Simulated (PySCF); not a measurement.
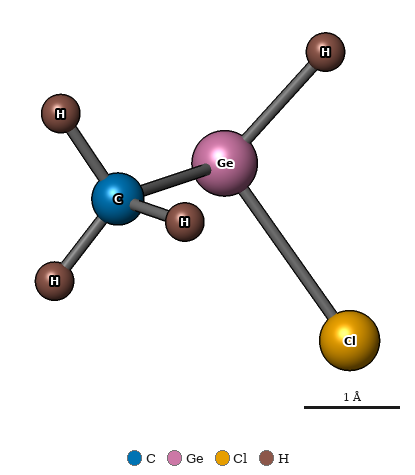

Fig. 1: The structure as given in the input (ball-and-stick view, seen at a tilt). Sticks mark near contacts. Bond lengths as drawn: Cl–Ge 2.29 Å, C–Ge 2.00 Å, C–H 1.11 Å and Ge–H 1.63 Å.

Excited-state calculation, with input and output: CH4ClGe

- system: CH4ClGe, multiplicity 2, SMILES [CH3][GeH][Cl]
- method: ADC(2)/def2-SVP, UHF, sfX2C (PySCF 2.14.0)

The geometry was optimised with SPW92/pc-0.

### What the program printed
```
WARN: HOMO -0.145540794878281 >= LUMO -0.145540794878281

converged SCF energy = -2593.03127093033  <S^2> = 0.75608557  2S+1 = 2.0060763
MP2 correlation energy of reference state (a.u.) = -0.48976272
root  energy (eV)  strength
  1     3.7537    0.01065
  2     4.3511    0.01413
  3     4.9894    0.04803
```

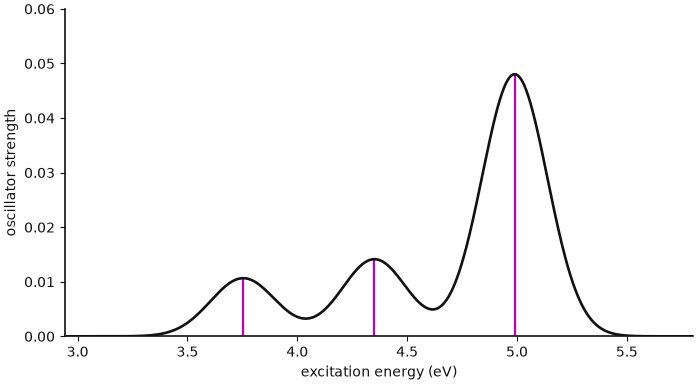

Fig. 2: Computed excitations as sticks (degenerate states added up, dark ones marked on the axis), with a Gaussian envelope of 0.35 eV full width at half maximum, scaled to the tallest. Of the 3 states the lowest lies at 3.75 eV (f = 0.011); the strongest line is at 4.99 eV, or 248 nm (f = 0.048).

This output came from the following input.

### Input file (input.py)
```python
from pyscf import gto, adc

molecule = gto.M(
    atom='''
C       -0.732011       0.412890      -0.203524
Ge       0.700024      -0.984701      -0.183347
Cl       1.054413      -1.327467       2.051044
H       -0.362757       1.252422       0.426014
H       -1.669535       0.005219       0.225861
H       -0.905025       0.755370      -1.245840
H        2.089021      -0.301322      -0.678031
''',
    max_memory=1860,
    verbose=3,
    basis='def2-svp',
    spin=1,
)

myscf = molecule.UHF()
myscf = myscf.x2c()
myscf.max_cycle = 100
myscf = myscf.newton()
myscf.kernel()

myadc = adc.ADC(myscf, frozen=(15, 15))
myadc.method = 'adc(2)'

myadc.method_type = 'ee'
e, vec, osc, x = myadc.kernel(nroots=3)

roots = e * 27.211386
print('root  energy (eV)  strength')
for i, (w, f) in enumerate(zip(roots, osc), 1):
    print('%3d %10.4f %10.5f' % (i, w, f))
```

Launch command:
```bash
OMP_NUM_THREADS=1 python input.py
```

### Summary

- outcome: converged
- SCF energy: −2593.031271 hartree
- correlation energy: −0.489763 hartree
- basis functions: 84
- ⟨S²⟩: 0.756
- lowest excitation: 3.75 eV
- hardware: 1 thread of Arm Neoverse V1, 24 GiB of memory available, shared host
- wall time: 41 s
- peak memory: 0.58 GiB
